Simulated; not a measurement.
Run report: MoTe₂C, geometry relaxation (part 1 of 2)

The run: geometry relaxation of MoTe₂C (slab, 4 atoms in the cell). Method and program: DFT PBE+D3(BJ), scalar-relativistic, plane waves, PAW, PAW set soft_1, spin-polarised.

The input holds or restrains some coordinates. Forces given for the steps count only the free coordinates.

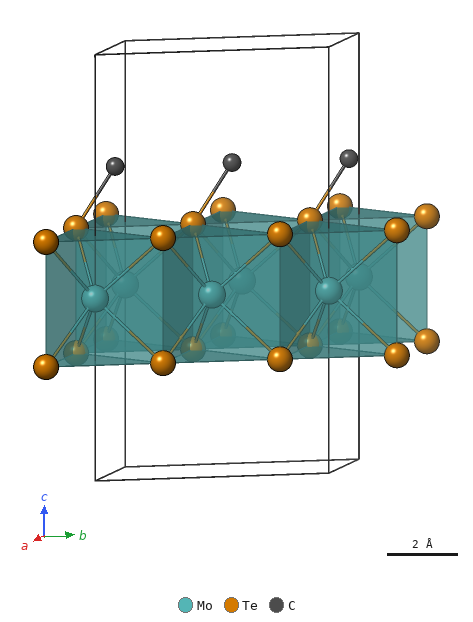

Fig. 1: The input geometry (polyhedral view of the 1 × 2 repeat of the cell, with the vacuum cut short, seen slightly off an axis; polyhedra are completed across the faces of the cell). An atom can appear more than once, as a periodic image.

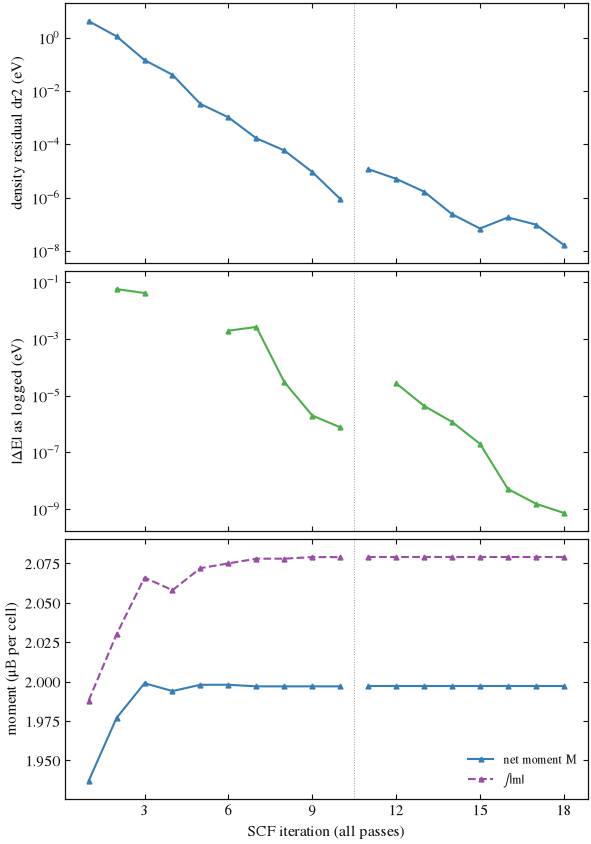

Fig. 2: Convergence of the self-consistent field: density residual dr2, size of the energy change and magnetic moment against the SCF iteration. The dotted lines part the SCF passes of the relaxation: geometry steps, rejected trials and re-solves on a re-selected basis. The passes take 10 and 8 iterations. The net moment stays at 2.0 μB per cell.

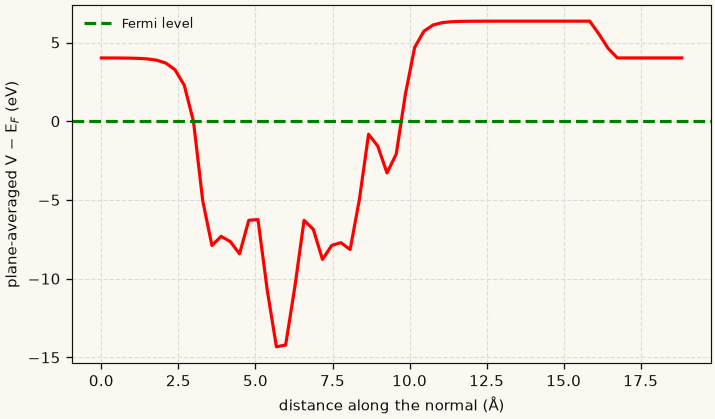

Fig. 3: Plane average of the electrostatic potential energy of an electron across the cell, from the Fermi level. The vacuum level lies 6.36 eV above the Fermi level on the upper side and 4.02 eV on the lower.

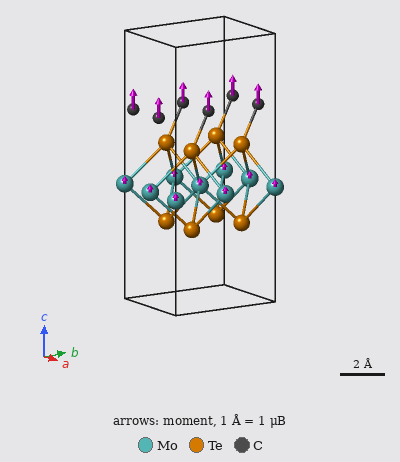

Fig. 4: Magnetic moments of the sites as pink arrows (ball-and-stick view of the 2 × 2 repeat of the cell, with the vacuum cut short, seen slightly off an axis); small moments hardly show. The run is collinear, so the axis drawn is arbitrary. Site moments: C4 (0.96 μB); Mo1 (0.37 μB). They are counted near the atoms and needn't add up to the moment of the cell. Atoms are counted from 1 in the order of the input.

The input and output of the run follow.

The input
```yaml
crystal:
  lattice:
    - [3.5045961074, 0.0, 0.0]
    - [-1.7522980537, 3.035069259, 0.0]
    - [0.0, 0.0, 19.1332137024]
  atoms:
    - { symbol: Mo, position: [0.0, 0.0, 0.3040057432] }
    - { symbol: Te, position: [0.3333333333, 0.6666666667, 0.3989509458] }
    - { symbol: Te, position: [0.3333333333, 0.6666666667, 0.2090605406] }
    - { symbol: C, position: [0.3333333333, 1.0, 0.4904598292], spin: 2.0 }
basis:
  ecutwfc: 420
kpoints:
  mp_grid: { grid: [9, 9, 1] }
hamiltonian:
  xc: pbe
  pseudopotentials: { kind: paw, paw: { folder: soft_1 } }
  dispersion: d3bj
scf:
  occupations: { method: gaussian, width: 0.05 }
output:
  forces: true
  eigenvalues: true
  populations: true
magnetization:
  spin_polarized: true
relax:
  adjacent_minimum: "off"
  f_tol: 0.025
  max_steps: 16
  constraints: [{ sites: [0, 1, 2] }, { sites: [3], fix: xy }]
efield:
  axis: 3
  dipole_correction: true
  ramp_width: 0.04
```

Launch command:
```bash
dft run input.yaml --threads 2 --pin off --max-ram 6144MiB --backend cpu --events-out ev --progress --plain --runs-dir out
```

The program's output
```
Engine: dft, aarch64-unknown-linux-gnu
Pseudopotentials: kind: paw
Pseudopotential: Mo, paw, valence charge 14, recommended cutoff 420 eV (normal), [file]
Pseudopotential: Te, paw, valence charge 16, recommended cutoff 420 eV (normal), [file]
Pseudopotential: C, paw, valence charge 4, recommended cutoff 420 eV (normal), [file]
Functional definition: PBE
  parameter kappa = 0.804
  parameter beta = 0.06672455060314922
  exchange = pbe_x(kappa = kappa, mu = beta*pi^2/3)
  correlation = pbe_c(beta = beta)
Crystal: 4 atoms, lattice volume = 203.514 Å³
Basis set: ecut = 420 eV, 3969 PW (Γ), exchange–correlation on 48×48×256 points (8 copies of the dense FFT grid, shifted against one another)
Bands: 32, of which v1, the nominal top of the filled ones, is band 25 counted from 1 (24 counted from 0)
Symmetry: 1 space group operations
k-points: 41 of 81 (time reversal used)
Non-local potential: Mo, projectors of the file, l = 0: 3, l = 1: 2, l = 2: 2, l = 3: 1
Non-local potential: Te, projectors of the file, l = 0: 2, l = 1: 2, l = 2: 2, l = 3: 1
Non-local potential: C, projectors of the file, l = 0: 2, l = 1: 2, l = 2: 1
PAW form: soft (Blöchl's): semilocal exchange-correlation on the pseudo side does not see the compensation charge
PAW one-centre angular grid: Mo, 590 points (default); XC on 64 Gauss nodes
PAW one-centre angular grid: Te, 590 points (default); XC on 64 Gauss nodes
PAW one-centre angular grid: C, 110 points (default); XC on 64 Gauss nodes
Initial density: superposition of atomic densities (neutral atoms: chi_scale 0, normalization atom)
Starting moments: Σ|m| = 2 μB on 1 of 4 sites
Initial wavefunctions: pseudopotential atomic-orbital guess
Functional: x = pbe(κ = 0.804, μ = 0.2195149727645171), c = pbe(β = 0.06672455060314922)
SCF iter   1: F=—  HF=-19162.956575 eV  |F-HF|=—  |Δ(HF+E_count)|=         —  Δρ=2.04e-2 (↑1.67e-2 ↓2.04e-2)  dr2=4.13e0  dr2_m=1.10e-1  M=1.937 μB ∫|m|=1.988 μB  β_m=1.00  ethr=3.10e-3  p=-0.000 e·Å  D=-4.32e-7 V/Å  ΔV_dip=0.00 eV  dr2_dipole=4.30e-1  V_vac-E_F(+/−)=5.10/5.10 eV  ⟨swp⟩=11.4  Hψ=14815  notcnv=0
Mixer restart at iter 1: flushing history
efield: sawtooth ramp at fractional position 0.8298 (placed from the atoms, in the widest stretch of the axis that holds none; the zero of the levels goes with the place), width 0.0400; the density the first Hamiltonian is built on has a dipole p = -0.000 e·Å; the dipole correction subtracts the counter field D = -4.32e-7 V/Å, which shifts the + side's vacuum level by +0.00 eV against the − side's; the planar-averaged density in the ramp window peaks in size at 4.2e-7 e/Å³
preconditioner: auto → LDOS  [metal: Δε(μ)=0.038 eV  Ē_g=8.018 eV  σ=0.050 eV  W_gap=0.38  n_scr=30 (ndim 8)  ℏωp=12.2 eV  f_vac=0.550  D(μ)=0.83/eV (n_scr^D=4)]
spin=Collinear: LDOS preconditioning applied to the charge; magnetization (m = ρ↑ − ρ↓) channel mixes plain (no charge-response kernel on spin).
SCF iter   2: F=—  HF=-19162.900220 eV  |F-HF|=—  |Δ(HF+E_count)|=   5.64e-2  Δρ=9.90e-3 (↑7.74e-3 ↓9.90e-3)  dr2=1.11e0  dr2_m=1.23e-2  M=1.977 μB ∫|m|=2.030 μB  β_m=0.42  ethr=3.10e-3  p=-0.044 e·Å  D=-3.93e-2 V/Å  ΔV_dip=0.75 eV  dr2_dipole=2.63e-1  V_vac-E_F(+/−)=5.43/4.67 eV  ⟨swp⟩=2.7  Hψ=4552  notcnv=0  defer=151
density mixer auto → msr1: a metal under ldos (density of states about μ 0.80 of a free-electron gas's, 30 screened modes)
SCF iter   3: F=—  HF=-19162.941334 eV  |F-HF|=—  |Δ(HF+E_count)|=   4.11e-2  Δρ=4.18e-3 (↑3.88e-3 ↓4.18e-3)  dr2=1.43e-1  dr2_m=1.22e-2  M=1.999 μB ∫|m|=2.066 μB  β_m=0.45  ethr=2.22e-3  p=-0.127 e·Å  D=-1.13e-1 V/Å  ΔV_dip=2.16 eV  dr2_dipole=4.31e-4  V_vac-E_F(+/−)=5.97/3.82 eV  ⟨swp⟩=2.9  Hψ=3973  notcnv=0  defer=151
SCF iter   4: F=—  HF=-19162.954885 eV  |F-HF|=—  |Δ(HF+E_count)|=         —  Δρ=3.05e-3 (↑3.05e-3 ↓2.60e-3)  dr2=4.02e-2  dr2_m=8.99e-3  M=1.994 μB ∫|m|=2.058 μB  β_m=0.45  ethr=2.87e-4  p=-0.119 e·Å  D=-1.06e-1 V/Å  ΔV_dip=2.03 eV  dr2_dipole=7.36e-3  V_vac-E_F(+/−)=6.19/4.17 eV  ⟨swp⟩=3.0  Hψ=4017  notcnv=0  defer=160
SCF iter   5: F=—  HF=-19162.959163 eV  |F-HF|=—  |Δ(HF+E_count)|=         —  Δρ=1.43e-3 (↑1.43e-3 ↓1.34e-3)  dr2=3.23e-3  dr2_m=2.49e-3  M=1.998 μB ∫|m|=2.072 μB  β_m=0.45  ethr=8.04e-5  p=-0.134 e·Å  D=-1.19e-1 V/Å  ΔV_dip=2.27 eV  dr2_dipole=5.54e-5  V_vac-E_F(+/−)=6.29/4.02 eV  ⟨swp⟩=2.0  Hψ=3810  notcnv=0  defer=160
SCF iter   6: F=—  HF=-19162.961096 eV  |F-HF|=—  |Δ(HF+E_count)|=   1.93e-3  Δρ=8.82e-4 (↑8.82e-4 ↓8.47e-4)  dr2=1.02e-3  dr2_m=1.05e-3  M=1.998 μB ∫|m|=2.075 μB  β_m=0.72  ethr=6.46e-6  p=-0.135 e·Å  D=-1.20e-1 V/Å  ΔV_dip=2.30 eV  dr2_dipole=1.10e-4  V_vac-E_F(+/−)=6.33/4.03 eV  ⟨swp⟩=2.0  Hψ=3552  notcnv=0  defer=160
SCF iter   7: F=—  HF=-19162.963714 eV  |F-HF|=—  |Δ(HF+E_count)|=   2.62e-3  Δρ=1.96e-4 (↑1.96e-4 ↓1.47e-4)  dr2=1.67e-4  dr2_m=4.41e-5  M=1.997 μB ∫|m|=2.078 μB  β_m=0.79  ethr=2.04e-6  p=-0.139 e·Å  D=-1.23e-1 V/Å  ΔV_dip=2.36 eV  dr2_dipole=4.71e-5  V_vac-E_F(+/−)=6.37/4.01 eV  ⟨swp⟩=2.9  Hψ=4286  notcnv=0  defer=160
SCF iter   8: F=—  HF=-19162.963744 eV  |F-HF|=—  |Δ(HF+E_count)|=   2.99e-5  Δρ=8.15e-5 (↑6.49e-5 ↓8.15e-5)  dr2=5.84e-5  dr2_m=7.54e-6  M=1.997 μB ∫|m|=2.078 μB  β_m=0.76  ethr=3.33e-7  p=-0.137 e·Å  D=-1.22e-1 V/Å  ΔV_dip=2.34 eV  dr2_dipole=3.00e-6  V_vac-E_F(+/−)=6.36/4.02 eV  ⟨swp⟩=2.6  Hψ=4294  notcnv=0  defer=160
SCF iter   9: F=—  HF=-19162.963746 eV  |F-HF|=—  |Δ(HF+E_count)|=   1.98e-6  Δρ=2.85e-5 (↑2.85e-5 ↓2.01e-5)  dr2=9.13e-6  dr2_m=7.28e-7  M=1.997 μB ∫|m|=2.079 μB  β_m=0.72  ethr=1.17e-7  p=-0.137 e·Å  D=-1.22e-1 V/Å  ΔV_dip=2.34 eV  dr2_dipole=2.22e-6  V_vac-E_F(+/−)=6.36/4.02 eV  ⟨swp⟩=2.0  Hψ=3437  notcnv=0  defer=160
SCF iter  10: F=-19162.963746 eV  HF=-19162.963746 eV  |F-HF|=6.33e-7  |Δ(HF+E_count)|=   7.59e-7  Δρ=1.07e-5 (↑1.07e-5 ↓1.02e-5)  dr2=8.89e-7  dr2_m=1.19e-7  M=1.997 μB ∫|m|=2.079 μB  ethr=1.83e-8  p=-0.137 e·Å  D=-1.22e-1 V/Å  ΔV_dip=2.34 eV  dr2_dipole=1.87e-7  V_vac-E_F(+/−)=6.36/4.02 eV  ⟨swp⟩=12.3  Hψ=14412  notcnv=0
SCF 1 converged in 10 iterations: F = -19162.963746 eV  dr2 = 8.89e-7
  greatest PAW one-centre occupation: 0.999 electrons in one spin orbital (limit 2), on the Mo atom at site 0 (counted from 0), in its partial waves of l = 0
relax step   1: F+E_penalty+E_count = -19162.96374579 eV  Δ(F+E_penalty+E_count) = +0.000e0 eV  max|allowed force component| = 2.786e-2 eV/Å  Δτ_max = 0.0000 Å  (10 SCF iters, dr2 threshold 1.56e-5 eV, accepted)
Initial density: handed on by an earlier stage of this run
Starting moments: Σ|m| = 2 μB on 1 of 4 sites; this step starts from the density that it was given
Initial wavefunctions: those handed on with the density
iter 1 solved again at ethr=2.31e-8 eV; its pass at ethr=3.10e-3 eV (dr2=1.16e-5 eV) is discarded
```

Cost: the PBE+D3(BJ) relaxation behind this (4 atoms in its input) needed 50 s of wall time on 2 threads of Arm Neoverse V2, with a peak memory of 0.71 GiB. The host was shared, and the program was a development build.
